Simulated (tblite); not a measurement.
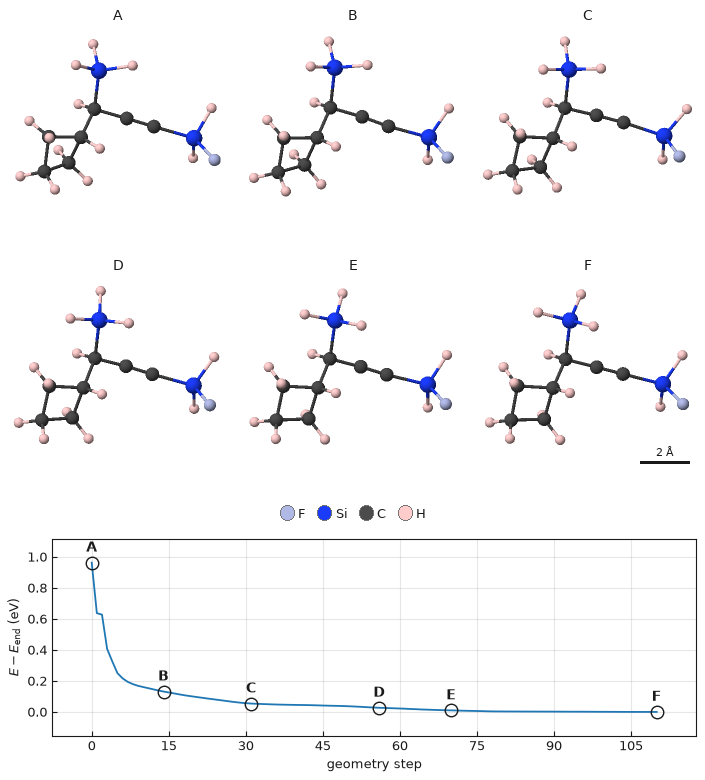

Frames of a relaxation of C7H13FSi2, marked on the history of the run. Style: ball-and-stick. Shown from a free direction.

These are results of GFN2-xTB geometry optimisation, gas phase in tblite, not measurements. 

Q: Describe the path.

A: An H atom moves most after the best rigid fit: 0.90 Å. Largest moves by element: H 0.90 Å, C 0.44 Å, F 0.43 Å, Si 0.35 Å. Among the contacts that change: C–Si 1.833 → 1.921 Å, F–Si 1.692 → 1.614 Å, C–C 1.460 → 1.527 Å, C–C 1.479 → 1.539 Å. Bond angles that change, for instance: H–C–H 118.9° → 108.8°, C–C–H 120.9° → 112.8°, H–C–H 116.5° → 108.5°. Among other motions, torsion angles change about C–Si by about 35°. Over 110 geometry steps the energy falls by 0.963 eV. From step 0 to 14: an H atom moves most (0.19 Å), energy −0.831 eV. From step 14 to 31: H atoms move most (0.26 Å), energy −0.077 eV. From step 31 to 56: an H atom moves most (0.27 Å), energy −0.027 eV. From step 56 to 70: an H atom moves most (0.30 Å), energy −0.017 eV. From step 70 to 110: an H atom moves most (0.17 Å), energy −0.010 eV.

```tsv
step	E − E(0), eV
0	0.0000
1	-0.3258
2	-0.3353
3	-0.5562
4	-0.6364
5	-0.7122
6	-0.7457
7	-0.7684
8	-0.7831
9	-0.7939
10	-0.8020
15	-0.8371
21	-0.8690
26	-0.8910
31	-0.9084
36	-0.9148
42	-0.9185
47	-0.9229
52	-0.9289
57	-0.9370
63	-0.9446
68	-0.9509
73	-0.9552
78	-0.9590
84	-0.9601
89	-0.9605
94	-0.9611
99	-0.9617
105	-0.9625
110	-0.9626
```

Time and hardware: the GFN2-xTB geometry optimisation behind this (23 atoms in its input) needed 2 s of wall time on one thread of Arm Neoverse N1, with a peak memory of 0.18 GiB. The host was shared with other jobs, which can slow a run.
